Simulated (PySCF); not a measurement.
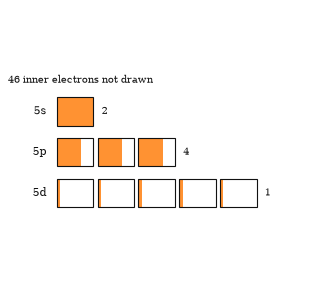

**Figure 1.** The outer shells of the nominal configuration: a box for each of the 2l + 1 orbitals, shaded by the share of the shell that is filled, with the electron count at the right.

Atomic calculation, with input and output: I

- system: I, configuration 1s2 2s2 2p6 3s2 3p6 3d10 4s2 4p6 4d10 5s2 5p4 5d1, multiplicity 4.
- method: unrestricted CCSD(T), def2-TZVPPD with ECP28, scalar-relativistic core potential (PySCF)

The input:
```python
from pyscf import gto, scf, dft, mp, cc
mol = gto.M(atom="I 0 0 0", charge=0, spin=3, symmetry="D2h",
            basis="def2-TZVPPD",
            ecp="def2-TZVPPD")
mf = scf.UHF(mol)
mf.irrep_nelec = {'Ag': (4, 4), 'B1g': (1, 1), 'B2g': (2, 1), 'B3g': (1, 1), 'B1u': (2, 1), 'B2u': (2, 2), 'B3u': (2, 1)}
mf.kernel()
mycc = cc.CCSD(mf, frozen=0).run()
mycc.ccsd_t()
```

The script is an equivalent of what the driver set up; the driver started from orbitals of its own, so the log can be shorter than this script's would be, and it computed the properties (radii, ⟨L²⟩, response) afterwards. It held the occupations shell by shell, which the script's counts by irreducible representation don't always enforce.

Hardware: 1 CPU thread, shared host.

The program's output (extracts):
```
CC2 = 0
CCSD nocc = (np.int64(14), np.int64(11)), nmo = (59, 59)
frozen orbitals [[], []]
max_cycle = 100
direct = 0
conv_tol = 1e-08
conv_tol_normt = 1e-06
diis_space = 8
diis_start_cycle = 0
Init t2, MP2 energy = -0.528787060875145
Init E_corr(UCCSD) = -0.528787060883216
cycle = 1  E_corr(UCCSD) = -0.493961719703188  dE = 0.0348253412  norm(t1,t2) = 0.058671
cycle = 2  E_corr(UCCSD) = -0.504724666661008  dE = -0.010762947  norm(t1,t2) = 0.0183056
cycle = 3  E_corr(UCCSD) = -0.504430070485501  dE = 0.000294596176  norm(t1,t2) = 0.0111704
cycle = 4  E_corr(UCCSD) = -0.5057091709253  dE = -0.00127910044  norm(t1,t2) = 0.00767906
cycle = 5  E_corr(UCCSD) = -0.505471888740652  dE = 0.000237282185  norm(t1,t2) = 0.00484169
cycle = 6  E_corr(UCCSD) = -0.505523376766116  dE = -5.14880255e-05  norm(t1,t2) = 0.000947026
cycle = 7  E_corr(UCCSD) = -0.505556701494703  dE = -3.33247286e-05  norm(t1,t2) = 0.000263024
cycle = 8  E_corr(UCCSD) = -0.505546679032068  dE = 1.00224626e-05  norm(t1,t2) = 0.000106988
cycle = 9  E_corr(UCCSD) = -0.505546131704415  dE = 5.47327654e-07  norm(t1,t2) = 2.31147e-05
cycle = 10  E_corr(UCCSD) = -0.505547195614811  dE = -1.0639104e-06  norm(t1,t2) = 6.30522e-06
cycle = 11  E_corr(UCCSD) = -0.505546931150738  dE = 2.64464073e-07  norm(t1,t2) = 1.63332e-06
cycle = 12  E_corr(UCCSD) = -0.505546960388968  dE = -2.92382296e-08  norm(t1,t2) = 4.79598e-07
cycle = 13  E_corr(UCCSD) = -0.505546961714201  dE = -1.32523281e-09  norm(t1,t2) = 1.02067e-07
UCCSD converged
E(UCCSD) = -296.8750698662247  E_corr = -0.5055469617142007
UCCSD(T) correction = -0.0099979572262556
```

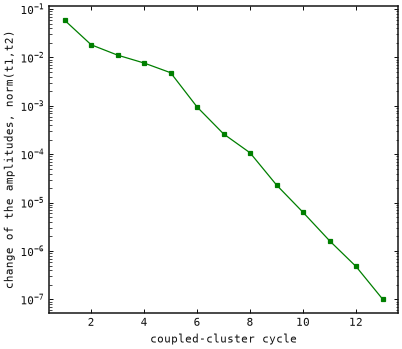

**Figure 2.** Convergence: change of the amplitudes, norm(t1,t2) against the coupled-cluster cycle. The residual falls at every step. It goes from 0.059 to 1.0×10⁻⁷ in 13 steps.

Results in brief:

| quantity | value |
| --- | --- |
| outcome | converged |
| total energy (valence electrons, under a core potential) | −296.885068 hartree |
| CCSD correlation | −0.505547 hartree |
| (T) correction | −0.009998 hartree |
| CCSD energy | −296.875070 hartree |
| T1 diagnostic | 0.006 |
| CPU time | 78 s (integrals apart) |

Remarks:

This is not the ground configuration of the species. ⟨L²⟩ departs from that of the intended term, so the determinant mixes terms.
